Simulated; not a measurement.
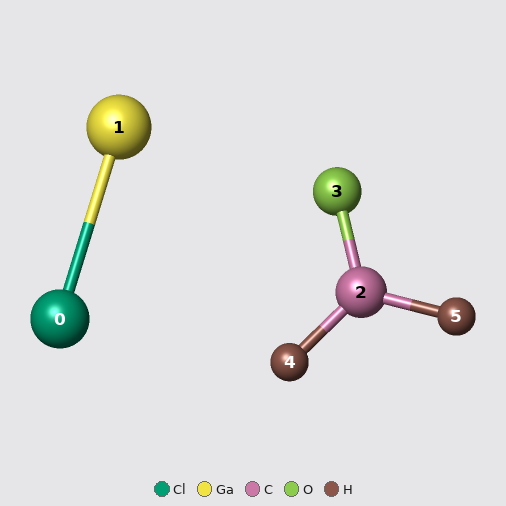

The picture shows the input geometry. Atoms are numbered from 0, in the order of the input.

Input:

```yaml
crystal:
  periodic: [false, false, false]
  atoms:
    - {symbol: Cl, position_ang: [-0.445451, -2.179121, 0.848271]}
    - {symbol: Ga, position_ang: [-2.195724, -0.943085, 0.091201]}
    - {symbol: C, position_ang: [0.688603, 0.760123, -0.242203]}
    - {symbol: O, position_ang: [-0.489769, 0.889657, -0.455161]}
    - {symbol: H, position_ang: [1.091532, -0.164669, 0.202665]}
    - {symbol: H, position_ang: [1.393008, 1.572996, -0.491073]}
basis:
  gaussian: {orbitals: "6-31G*"}
hamiltonian: {xc: {name: BLYP}, dispersion: d3bjatm}
md: {timestep: 0.5 fs, n_steps: 30, ensemble: nvt_langevin, temperature: 1000, initial_velocities: maxwell_boltzmann, friction: 0.01, seed: 143}
```

It was started with:

```sh
dft run in.yaml --threads 2 --pin off --events-out ev --progress --plain --max-ram 4352MiB
```

Output (its end):

```
mean field -68011.69872751 eV, -2499.3838282509 hartree, gradient 1.0e-5 eV, S^2 0.000000; 1 other end points of the search recorded, 0 dependent functions left out
the calculation of the forces begins
reference -68011.69904126 eV, -2499.3838397810 hartree; 32, 32 occupied and 56, 56 virtual orbitals, 1005 factors
md step    30: t =    15.00 fs  T =   690.8 K  F+E_penalty+E_count = -68012.01031345 eV  E_kin = 0.535763 eV  (29 SCF iters, 3 dispersion substeps)
Total energy: -68012.01062720 eV, -2499.3952903530 hartree
Atom 0 at    -0.473781    -2.212854     0.799332 Å, force     0.553789    -0.523522     0.253818 eV/Å
Atom 1 at    -2.213213    -0.937572     0.155681 Å, force    -0.563754     0.400938    -0.191534 eV/Å
Atom 2 at     0.765321     0.722012    -0.281286 Å, force     2.483263    -1.649389     0.573816 eV/Å
Atom 3 at    -0.412271     0.834543    -0.447820 Å, force    -2.516078     1.612804    -0.927070 eV/Å
Atom 4 at     1.101151    -0.184849     0.198930 Å, force     0.560239    -0.951260     0.737432 eV/Å
Atom 5 at     1.640180     1.324635    -0.599406 Å, force    -0.517460     1.110429    -0.446461 eV/Å
Dipole moment:     0.270775     0.493754    -0.171538 e Å
```

Self-consistency was reached.

Timing: the run behind this (6 atoms in its input) took 48 s of wall time on 2 threads of Arm Neoverse V1. The host was shared, and the program was a development build.
